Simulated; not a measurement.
# Layer-resolved density of states of Te/Nb(100)

The density of states of Te/Nb(100), projected onto the atoms of each layer (PBE, 5 × 5 k-points in the plane). Symbols along the top name the layers, the dashed line is the Fermi level. The brightest or darkest 1 % of values share one colour.

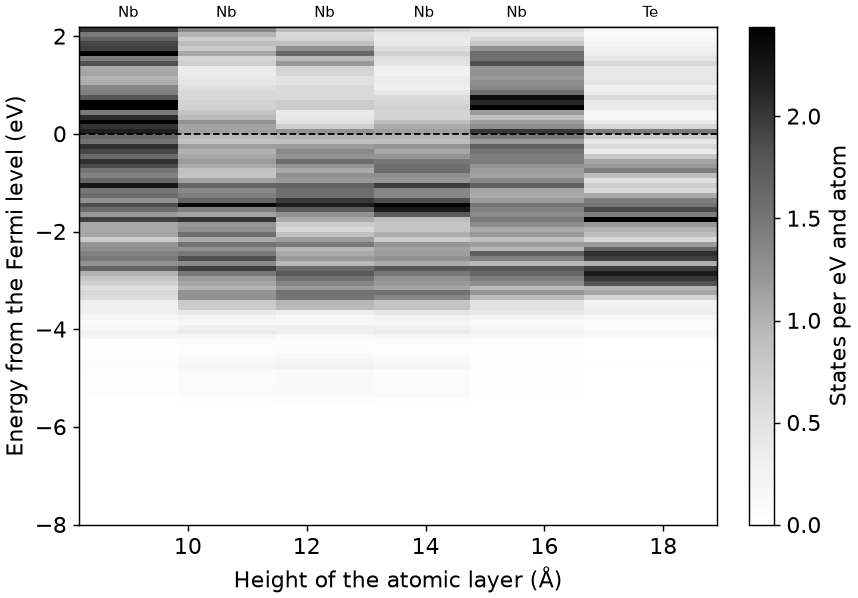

The filled Te states in this window gather around −2.7 eV: 49 % of them lie within 0.75 eV of it. Within 1 eV of the Fermi level the Nb layer at 9.0 Å has the most states, 1.99 per eV and atom, and the Te layer at 17.8 Å the fewest, 0.65. There is one Te atom to 21.8 Å² of surface. Te sits on the upper face alone, at bridge sites; whether it would rather sit elsewhere isn't told here. The lower face is bare. Only some of the empty bands were computed, so the map stops below the last of them and may lack states near its top. Spin–orbit coupling is left out.

The run (relaxation of atoms and DOS, PBE, Nb10Te, 22 atoms, k-mesh 5×5×1, cutoff 420 eV) took 8.1 min on 4 threads of Arm Neoverse V1, shared host.
